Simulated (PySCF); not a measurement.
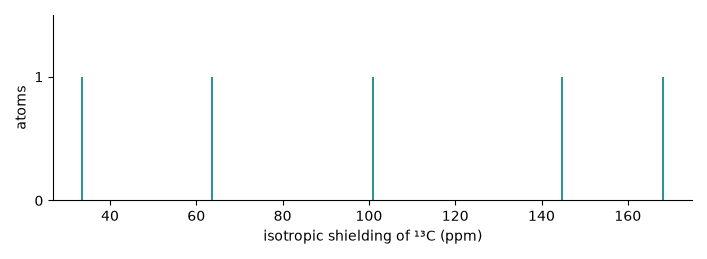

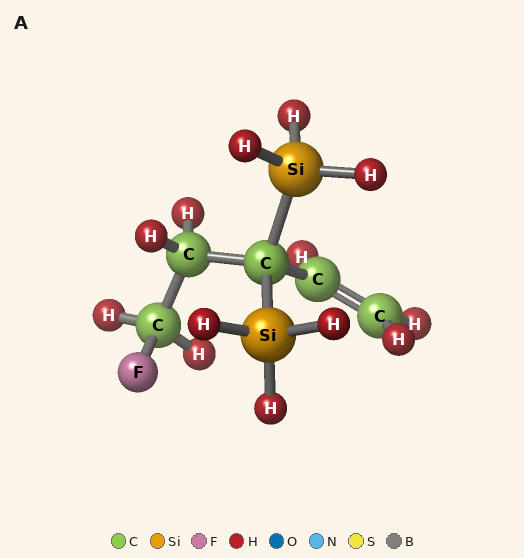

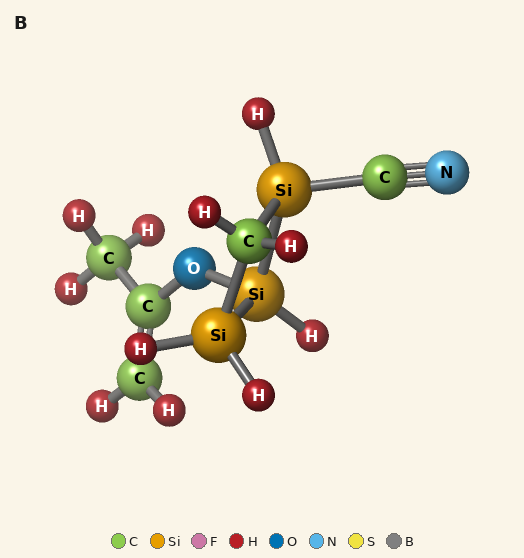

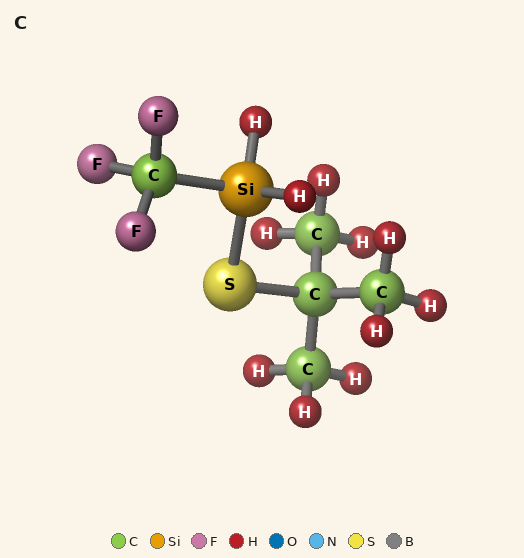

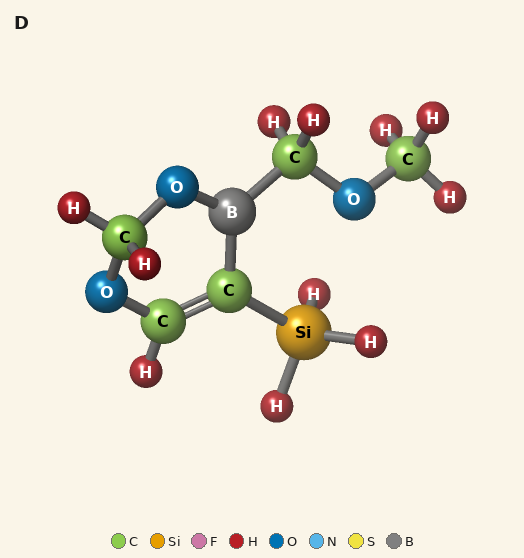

The sticks are computed shieldings of one of the molecules, for one fixed geometry (GFN2-xTB) with near-equal lines merged to their mean. Low shielding means a high chemical shift. Method: GIAO PBE0/pcSseg-1 NMR shielding, non-relativistic, gas phase (PySCF 2.14.0).

Which molecule gives this pattern?

Answer. A, `C=CC([SiH3])([SiH3])CCF`. Its 5 C atoms give lines at 33.6, 63.7, 101.0, 144.8, 168.2 ppm.

The geometry is semi-empirical. Around B, Si such bond lengths and angles can be off by a tenth of an ångström or more and by several degrees, and values that hang on the shape move with them.

Cost: 4 timed runs behind this (PBE0/pcSseg-1 NMR shielding; inputs of 21 atoms) took 86 s to 1.9 min of wall time each, on one thread of Arm Neoverse N1. The hosts were shared with other jobs.
